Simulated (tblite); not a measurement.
## Run report: C$_{5}$H$_{13}$NOSi, geometry relaxation

- system: C$_{5}$H$_{13}$NOSi, SMILES CC[C@@H]1CCO[Si@@H]1N
- method: GFN2-xTB geometry optimisation, gas phase (tblite 0.8.0)

It belongs to a series of runs on one base structure; here: constitutional isomer.

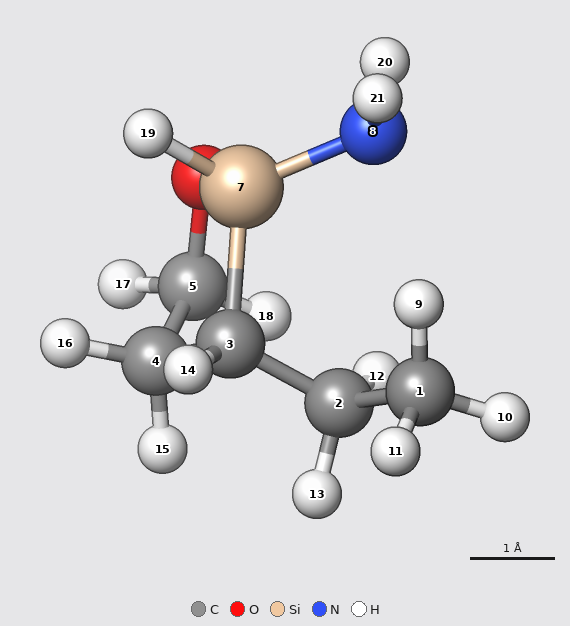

**Figure 1.** The input geometry (ball-and-stick view, seen at a tilt; atoms are numbered from 1 in the order of the input).

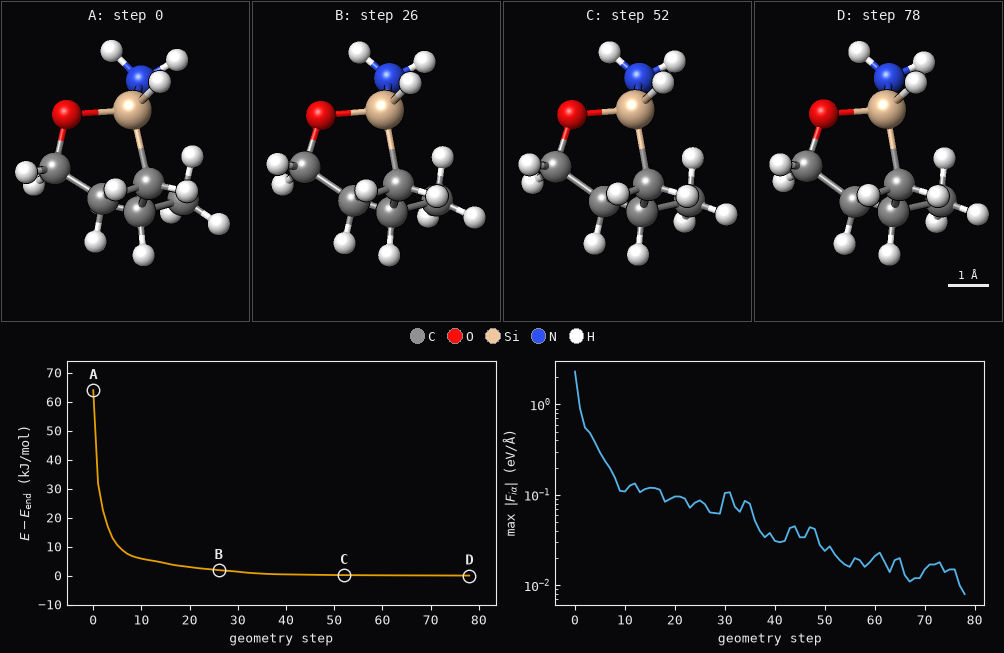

**Figure 2.** Frames of the relaxation (ball-and-stick view, seen at a tilt) above the curves, on which the letters mark them (steps are counted from 0).

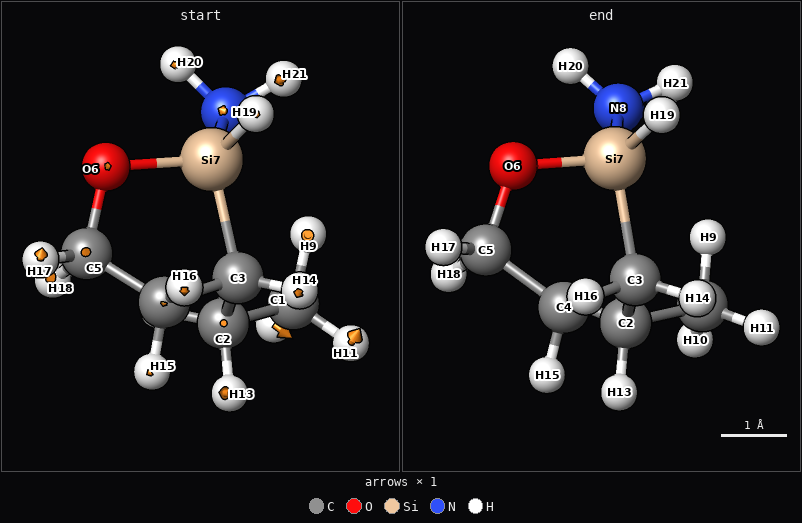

**Figure 3.** Before (left) and after (right) the relaxation, at one scale (ball-and-stick view, seen at a tilt). The orange arrows give the displacements, at true length. The largest move after the best rigid fit is that of H10, 0.40 Å. By element the largest moves are H 0.40 Å, N 0.17 Å, C 0.15 Å, O 0.11 Å, Si 0.06 Å. Distances before and after: O6–Si7 1.724 → 1.635 Å, C4–C5 1.473 → 1.528 Å, C4–H16 1.147 → 1.092 Å, N8–H20 1.052 → 1.008 Å. Among the angles that change: Si7–N8–H20 106.8° → 115.5°, O6–Si7–N8 114.3° → 106.7°, C5–O6–Si7 106.9° → 114.2°. The energy falls by 64.0 kJ/mol in 78 geometry steps. The largest force component goes from 2.3 to 0.008 eV/Å. (Atoms are counted from 1 in the order of the input.)

These pictures come from the run below.

### The input
```
{"job": {"kind": "relax", "xc": "GFN2-xTB", "basis": "xTB"}, "charge": 0, "multiplicity": 1}
C      1.950500     1.222900    -0.437300
C      1.348000    -0.141400    -0.186000
C      0.317100    -0.103200     0.910000
C     -0.214900    -1.516300     1.076600
C     -1.156800    -1.818700    -0.014300
O     -2.093900    -0.800800    -0.133800
Si    -1.316800     0.656900     0.358100
N     -1.180500     1.862000    -0.906000
H      1.146700     1.982000    -0.434400
H      2.511300     1.226000    -1.386000
H      2.706300     1.428800     0.354000
H      0.949000    -0.589800    -1.111900
H      2.178700    -0.775300     0.217600
H      0.670300     0.295800     1.855700
H      0.631500    -2.222000     1.044800
H     -0.723400    -1.595800     2.101800
H     -1.727500    -2.735700     0.296900
H     -0.674000    -2.079500    -0.964600
H     -2.075300     1.109300     1.546500
H     -2.043800     1.777800    -1.501200
H     -1.211300     2.833900    -0.532300
```

The first line tells a small driver script what to run in tblite; the rest is the geometry in Å.

Command:
```bash
OMP_NUM_THREADS=1 python <driver script> task.json out
```

### What the program printed
```
step      E/eV     max force
  0    -710.04606    2.659
  1    -710.38020    1.222
  2    -710.47470    0.621
  3    -710.53314    0.557
  4    -710.57474    0.511
  5    -710.60004    0.333
  6    -710.61718    0.280
  7    -710.63043    0.262
  8    -710.63886    0.182
  9    -710.64433    0.170
 10    -710.64852    0.119
 11    -710.65202    0.150
 12    -710.65497    0.142
 13    -710.65787    0.117
 14    -710.66115    0.128
 15    -710.66493    0.142
 16    -710.66877    0.134
 17    -710.67190    0.123
 18    -710.67428    0.108
 19    -710.67639    0.095
 20    -710.67861    0.117
 21    -710.68092    0.120
 22    -710.68299    0.102
 23    -710.68466    0.093
 24    -710.68616    0.087
 25    -710.68780    0.099
 26    -710.68951    0.094
 27    -710.69102    0.081
 28    -710.69228    0.071
 29    -710.69358    0.091
 30    -710.69521    0.109
 31    -710.69712    0.114
 32    -710.69885    0.091
 33    -710.70015    0.074
 34    -710.70117    0.088
 35    -710.70212    0.081
 36    -710.70299    0.054
 37    -710.70370    0.049
 38    -710.70423    0.042
 39    -710.70461    0.041
 40    -710.70487    0.037
 41    -710.70509    0.038
 42    -710.70532    0.033
 43    -710.70558    0.043
 44    -710.70587    0.045
 45    -710.70610    0.034
 46    -710.70632    0.035
 47    -710.70655    0.047
 48    -710.70677    0.045
 49    -710.70696    0.031
 50    -710.70712    0.026
 51    -710.70728    0.032
 52    -710.70744    0.034
 53    -710.70756    0.029
 54    -710.70764    0.018
 55    -710.70771    0.018
 56    -710.70778    0.024
 57    -710.70785    0.024
 58    -710.70792    0.021
 59    -710.70798    0.020
 60    -710.70805    0.022
 61    -710.70814    0.024
 62    -710.70821    0.021
 63    -710.70827    0.016
 64    -710.70832    0.021
 65    -710.70838    0.021
 66    -710.70844    0.017
 67    -710.70848    0.012
 68    -710.70852    0.013
 69    -710.70855    0.014
 70    -710.70860    0.016
 71    -710.70866    0.017
 72    -710.70872    0.018
 73    -710.70877    0.018
 74    -710.70883    0.017
 75    -710.70889    0.018
 76    -710.70895    0.016
 77    -710.70899    0.010
 78    -710.70902    0.010
```

### Trajectory as extended XYZ (Å, eV, eV/Å), 5 of the 79 frames kept, from step=0 to step=78
```
21
Properties=species:S:1:pos:R:3:forces:R:3 step=0 energy=-710.04606
C     1.9505    1.2229   -0.4373    0.5970   0.5110  -0.0160
C     1.3480   -0.1414   -0.1860    1.3050  -0.3330   0.4270
C     0.3171   -0.1032    0.9100   -1.1360  -0.1170  -0.4520
C    -0.2149   -1.5163    1.0766    1.2640  -0.3790   2.3090
C    -1.1568   -1.8187   -0.0143   -1.5980  -1.9330   0.1340
O    -2.0939   -0.8008   -0.1338    1.0370   2.1500  -0.0300
Si   -1.3168    0.6569    0.3581   -1.2550  -0.2670  -0.1770
N    -1.1805    1.8620   -0.9060   -1.8000   0.4790  -0.0340
H     1.1467    1.9820   -0.4344    0.7520  -0.3090  -0.1400
H     2.5113    1.2260   -1.3860   -0.3990   0.1750   0.2820
H     2.7063    1.4288    0.3540   -0.7000   0.1720  -0.4040
H     0.9490   -0.5898   -1.1119    0.1450   0.2580   0.4720
H     2.1787   -0.7753    0.2176   -0.4250   0.0160  -0.6750
H     0.6703    0.2958    1.8557    0.3950  -0.0330  -0.1020
H     0.6315   -2.2220    1.0448   -0.2780  -0.0650   0.2820
H    -0.7234   -1.5958    2.1018    0.4930  -0.0690  -1.3630
H    -1.7275   -2.7357    0.2969    0.1680   0.3700  -0.4090
H    -0.6740   -2.0795   -0.9646   -0.0040   0.3700   0.0150
H    -2.0753    1.1093    1.5465    0.0040  -0.0830  -0.1850
H    -2.0438    1.7778   -1.5012    1.2360   0.1920   0.5100
H    -1.2113    2.8339   -0.5323    0.1990  -1.1050  -0.4430
21
Properties=species:S:1:pos:R:3:forces:R:3 step=20 energy=-710.67861
C     1.9996    1.2693   -0.4180   -0.0300  -0.0520   0.0100
C     1.3965   -0.1128   -0.1887   -0.0640  -0.0120   0.0400
C     0.3217   -0.1423    0.9034    0.0020  -0.0080  -0.0030
C    -0.1996   -1.5692    1.1288    0.0310   0.0410  -0.0180
C    -1.2210   -1.8536    0.0281    0.0480  -0.0070   0.0090
O    -1.9912   -0.7007   -0.2096    0.0000  -0.0630   0.0100
Si   -1.3421    0.6668    0.4099    0.0960  -0.0590   0.0300
N    -1.2978    1.8189   -0.8696   -0.0100  -0.0070  -0.0130
H     1.2115    2.0087   -0.5264    0.0090  -0.0100   0.0060
H     2.5882    1.2617   -1.3332    0.0650   0.0310   0.0480
H     2.6461    1.5603    0.4080   -0.0550  -0.0040   0.0110
H     0.9534   -0.4541   -1.1275    0.0360  -0.0160   0.0420
H     2.1990   -0.8100    0.0838   -0.0680   0.0170  -0.0740
H     0.7575    0.2250    1.8363   -0.0200   0.0320  -0.0690
H     0.5955   -2.3187    1.1146   -0.0230   0.0430   0.0250
H    -0.7089   -1.6137    2.0951    0.0450  -0.0200  -0.0440
H    -1.8937   -2.6766    0.2978    0.0250   0.0910  -0.0210
H    -0.7008   -2.1170   -0.9005   -0.0800  -0.0360  -0.0070
H    -2.1126    1.0541    1.5981    0.0020   0.0460   0.0270
H    -2.0378    1.7336   -1.5474   -0.0140  -0.0020  -0.0350
H    -1.1725    2.7873   -0.6289    0.0040  -0.0040   0.0240
21
Properties=species:S:1:pos:R:3:forces:R:3 step=39 energy=-710.70461
C     2.0007    1.2752   -0.3742    0.0120   0.0010  -0.0040
C     1.3805   -0.1085   -0.2431    0.0080   0.0070  -0.0100
C     0.3314   -0.1482    0.8668    0.0150  -0.0380   0.0040
C    -0.1754   -1.5716    1.1145   -0.0090  -0.0170  -0.0020
C    -1.2425   -1.8654    0.0594   -0.0010  -0.0150   0.0100
O    -1.9948   -0.7045   -0.1966    0.0120  -0.0070   0.0300
Si   -1.3304    0.6655    0.4013    0.0080  -0.0130  -0.0110
N    -1.3076    1.8072   -0.8885    0.0040  -0.0100  -0.0080
H     1.2304    2.0042   -0.6097    0.0210  -0.0070  -0.0040
H     2.7469    1.2886   -1.1654    0.0180   0.0000   0.0050
H     2.4798    1.5667    0.5587    0.0110   0.0040  -0.0070
H     0.9243   -0.3869   -1.1948   -0.0180   0.0110   0.0020
H     2.1647   -0.8433   -0.0285    0.0060   0.0360   0.0150
H     0.7891    0.2290    1.7830   -0.0090   0.0210   0.0020
H     0.6234   -2.3154    1.0748   -0.0240   0.0150  -0.0070
H    -0.6414   -1.6185    2.1016    0.0100  -0.0030  -0.0210
H    -1.9295   -2.6512    0.3886   -0.0040   0.0020   0.0020
H    -0.7756   -2.1879   -0.8781   -0.0250   0.0200  -0.0110
H    -2.0507    1.0950    1.6069   -0.0300   0.0060   0.0130
H    -2.0405    1.7095   -1.5731    0.0010   0.0010   0.0030
H    -1.1916    2.7774   -0.6494   -0.0060  -0.0160  -0.0020
21
Properties=species:S:1:pos:R:3:forces:R:3 step=58 energy=-710.70792
C     2.0195    1.2833   -0.3664    0.0050   0.0100   0.0040
C     1.3824   -0.0944   -0.2467    0.0060   0.0090   0.0010
C     0.3273   -0.1482    0.8583    0.0020   0.0070   0.0040
C    -0.1694   -1.5770    1.0998   -0.0080   0.0020  -0.0080
C    -1.2610   -1.8687    0.0698   -0.0030  -0.0030  -0.0030
O    -2.0277   -0.7110   -0.1526    0.0050   0.0000   0.0090
Si   -1.3416    0.6626    0.4102    0.0000   0.0030  -0.0010
N    -1.3098    1.7856   -0.8963   -0.0030  -0.0020  -0.0030
H     1.2693    2.0208   -0.6367   -0.0050  -0.0070  -0.0020
H     2.7961    1.2800   -1.1287   -0.0090  -0.0010  -0.0020
H     2.4704    1.5805    0.5786    0.0000  -0.0100   0.0100
H     0.9303   -0.3613   -1.2038   -0.0040  -0.0060   0.0080
H     2.1632   -0.8316   -0.0302    0.0020   0.0020  -0.0060
H     0.7794    0.2284    1.7776    0.0040   0.0080   0.0070
H     0.6308   -2.3166    1.0353   -0.0140   0.0030   0.0020
H    -0.6148   -1.6327    2.0953    0.0140  -0.0160  -0.0020
H    -1.9331   -2.6621    0.4108   -0.0070  -0.0020   0.0000
H    -0.8222   -2.1772   -0.8855    0.0060   0.0070  -0.0020
H    -2.0639    1.1122    1.6089    0.0110  -0.0030  -0.0040
H    -2.0452    1.6872   -1.5779   -0.0050  -0.0010  -0.0010
H    -1.1889    2.7571   -0.6656    0.0030  -0.0010  -0.0110
21
Properties=species:S:1:pos:R:3:forces:R:3 step=78 energy=-710.70902
C     2.0208    1.2886   -0.3530   -0.0040   0.0000  -0.0020
C     1.3855   -0.0904   -0.2415    0.0050  -0.0020  -0.0010
C     0.3281   -0.1510    0.8607    0.0030   0.0070  -0.0060
C    -0.1658   -1.5834    1.0905    0.0020   0.0080   0.0030
C    -1.2713   -1.8626    0.0727    0.0000  -0.0030   0.0030
O    -2.0464   -0.7049   -0.1165   -0.0020  -0.0040  -0.0010
Si   -1.3378    0.6695    0.4150    0.0000  -0.0020  -0.0010
N    -1.3160    1.7628   -0.9176    0.0000   0.0010   0.0010
H     1.2691    2.0254   -0.6201   -0.0020   0.0050   0.0040
H     2.7966    1.2903   -1.1160   -0.0020   0.0030   0.0060
H     2.4702    1.5793    0.5949   -0.0010  -0.0030  -0.0060
H     0.9345   -0.3559   -1.1995    0.0020   0.0050   0.0000
H     2.1676   -0.8266   -0.0273    0.0050  -0.0030  -0.0010
H     0.7786    0.2204    1.7835   -0.0030   0.0040  -0.0040
H     0.6344   -2.3204    1.0027   -0.0070  -0.0020   0.0000
H    -0.5932   -1.6562    2.0924   -0.0050  -0.0010   0.0010
H    -1.9356   -2.6645    0.4087   -0.0020  -0.0070   0.0000
H    -0.8429   -2.1506   -0.8938   -0.0050   0.0000  -0.0010
H    -2.0438    1.1465    1.6116    0.0040  -0.0020   0.0050
H    -2.0743    1.6631   -1.5740    0.0040  -0.0030  -0.0020
H    -1.1673    2.7376   -0.7191    0.0070   0.0000   0.0000
```

### Results in brief

```json
{"quantity": "outcome", "value": "converged"}
{"quantity": "total energy", "value": "−710.7090 eV"}
{"quantity": "hardware", "value": "1 CPU thread, shared host"}
{"quantity": "wall time", "value": "1.1 s"}
{"quantity": "peak memory", "value": "0.18 GiB"}
```

Hardware: one thread of Arm Neoverse N1. The machine was shared with other jobs.
